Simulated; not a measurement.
# Cu4Re3: one candidate of a structure search

Where does this trial cell of Cu4Re3 go when cell and atoms are let free?

Program: an electronic-structure code. Level of theory: DFT PBE, scalar-relativistic, plane waves, PAW. These are calculated values, not measurements.

### Step 1. The starting structure

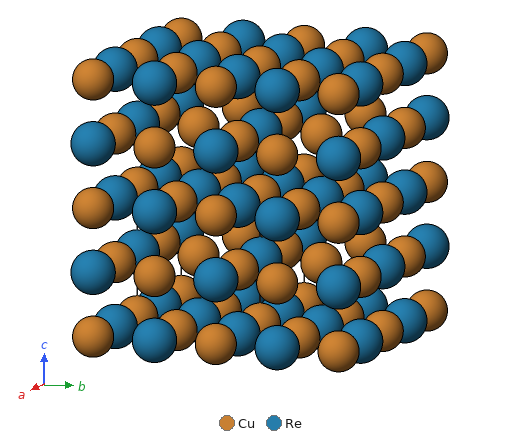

The starting structure, seen slightly off an axis (copper orange, rhenium blue). 2×2×2 cells are drawn. Atoms on the faces are drawn again on the opposite ones.

As a file:

```cif
data_structure
_symmetry_space_group_name_H-M 'Pm-3m'
_symmetry_Int_Tables_number 221
_cell_length_a 4.6185
_cell_length_b 4.6185
_cell_length_c 4.6185
_cell_angle_alpha 90.000
_cell_angle_beta 90.000
_cell_angle_gamma 90.000
_cell_volume 98.51
loop_
_atom_site_label
_atom_site_type_symbol
_atom_site_symmetry_multiplicity
_atom_site_Wyckoff_symbol
_atom_site_fract_x
_atom_site_fract_y
_atom_site_fract_z
_atom_site_occupancy
Cu1 Cu 1 a 0.00000 0.00000 0.00000 1
Cu2 Cu 3 c 0.00000 0.50000 0.50000 1
Re1 Re 3 d 0.50000 0.00000 0.00000 1
```

Recipe of the guess: random cell by space group and Wyckoff sites (Pm-3m, No. 221). Its size is a rough estimate.

### Step 2. The guess as it stands, on a coarse mesh

The input, input.yaml:

```yaml
crystal:
  lattice:
    - [4.61847787, 0.0, 0.0]
    - [0.0, 4.61847787, 0.0]
    - [0.0, 0.0, 4.61847787]
  atoms:
    - { symbol: Cu, position: [0.0, 0.0, 0.0] }
    - { symbol: Cu, position: [0.0, 0.5, 0.5] }
    - { symbol: Cu, position: [0.5, 0.0, 0.5] }
    - { symbol: Cu, position: [0.5, 0.5, 0.0] }
    - { symbol: Re, position: [0.5, 0.0, 0.0] }
    - { symbol: Re, position: [0.0, 0.5, 0.0] }
    - { symbol: Re, position: [0.0, 0.0, 0.5] }
basis:
  ecutwfc: 420
kpoints:
  mp_grid: { grid: [4, 4, 4] }
hamiltonian:
  xc: pbe
scf:
  occupations: { method: gaussian, width: 0.1 }
  lower_state_search: "off"
output:
  forces: true
  stress: true
  eigenvalues: true
```

Started as:

```sh
dft run input.yaml --threads 1 --pin off --max-ram 2560MiB --backend cpu --events-out ev --progress --plain --runs-dir out
```

What it wrote, cut to the lines that bear on the results:

```text
Warning: RAYON_NUM_THREADS=1 ignored (pool sized by the plan → 1); use --threads N
[...]
Pseudopotentials: kind: paw
Pseudopotential: Cu, paw, valence charge 19, recommended cutoff 420 eV (normal), Cu.paw
Pseudopotential: Re, paw, valence charge 15, recommended cutoff 420 eV (normal), Re.paw
Functional definition: PBE
[...]
Crystal: 7 atoms, lattice volume = 98.514 Å³
Basis set: ecut = 420 eV, 1935 PW (Γ), exchange–correlation on 64×64×64 points (8 copies of the dense FFT grid, shifted against one another)
Bands: 73, of which v1, the nominal top of the filled ones, is band 61 counted from 1 (60 counted from 0)
Symmetry: 48 space group operations
Space group: Pm-3m (ITA 221), of the structure as read, at distance tolerance 4.6e-5 Å
[...]
Free energy (F): -59091.821285 eV
[...]
E sigma→0 (E₀):  -59091.808686 eV
Entropy (-TS):   -0.025197 eV (-3.600 meV/atom)
Fermi energy:    18.490831 eV
[...]
--- Forces (eV/Å), atoms counted from 1 ---
  atom   1  Cu    -0.00000000    -0.00000000     0.00000000
  atom   2  Cu     0.00000000     0.00000000     0.00000000
  atom   3  Cu     0.00000000    -0.00000000     0.00000000
  atom   4  Cu     0.00000000     0.00000000     0.00000000
  atom   5  Re     0.00000000    -0.00000000    -0.00000000
  atom   6  Re     0.00000000    -0.00000000     0.00000000
  atom   7  Re     0.00000000     0.00000000    -0.00000000
[...]
--- Stress (GPa, compression-positive) ---
       38.848893      -0.000000       0.000000
        0.000000      38.848893       0.000000
        0.000000       0.000000      38.848893
  P = ⅓ Tr σ = 38.8489 GPa (388.489 kbar)
--- Band table (eV; the first three rows and the last of 10) ---
[...]
```

It took 4.2 s on 1 thread of Intel Xeon Platinum 8488C (Sapphire Rapids), shared host; peak memory 0.43 GiB.

Read-out: pressure 38.8 GPa, largest force 0.00 eV/Å, gap on this mesh none (metal). A guess like this is first relaxed loosely on the coarse mesh.

(Continued in part 2 of 4.)
